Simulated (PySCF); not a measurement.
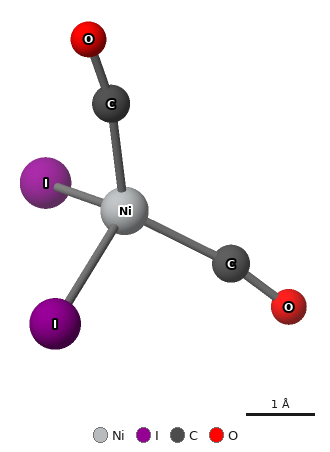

NiC2O2I2 (multiplicity 3), before the relaxation. Style: ball-and-stick. Shown from a free direction.

The start comes from GFN2-xTB.

The calculation used PySCF 2.14.0, density-fitted response routines, PBE0-D3(BJ)/def2-SVP geometry optimisation, gas phase.

```xyz
7

Ni    0.1264    0.1320    0.0362
I     1.5059    1.2258   -1.7178
I     0.4677    0.9184    2.3697
C    -1.5809    0.6760   -0.3286
O    -2.5634    1.2081   -0.4916
C     0.7407   -1.5911    0.0475
O     1.3037   -2.5692    0.0846
```

Question: Where does the relaxation end?

Answer: The energy falls by 33.6 kJ/mol in 6 geometry steps. The largest force component goes from 1.3 to 0.018 eV/Å. The largest move after the best rigid fit is that of Ni1, 0.42 Å. Largest moves by element: Ni 0.42 Å, O 0.32 Å, I 0.24 Å, C 0.12 Å. Some distances before and after: Ni1–C4 1.829 → 1.937 Å. Bond angles that change, for instance: I2–Ni1–I3 116.6° → 141.1°, C4–Ni1–C6 126.5° → 104.2°, Ni1–C4–O5 168.9° → 173.8°. The run took about 2.2 core-minutes on a shared host.

History of the run:

| step | E − E(0), kJ/mol | largest force component, eV/Å |
| --- | --- | --- |
| 0 | 0.00 | 1.3334 |
| 1 | -15.82 | 0.8908 |
| 2 | -31.59 | 0.1366 |
| 3 | -32.71 | 0.1455 |
| 4 | -33.25 | 0.0899 |
| 5 | -33.59 | 0.0389 |
| 6 | -33.62 | 0.0183 |

The structure at the end:

```xyz
7

Ni    0.4045    0.4379    0.1344
I     1.5181    1.2052   -1.9536
I     0.3930    0.8524    2.5882
C    -1.4713    0.6487   -0.2981
O    -2.5444    0.8917   -0.5358
C     0.7023   -1.4750    0.0434
O     0.9977   -2.5611    0.0214
```

The end point in the same view:

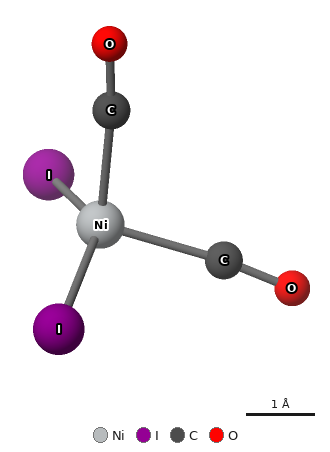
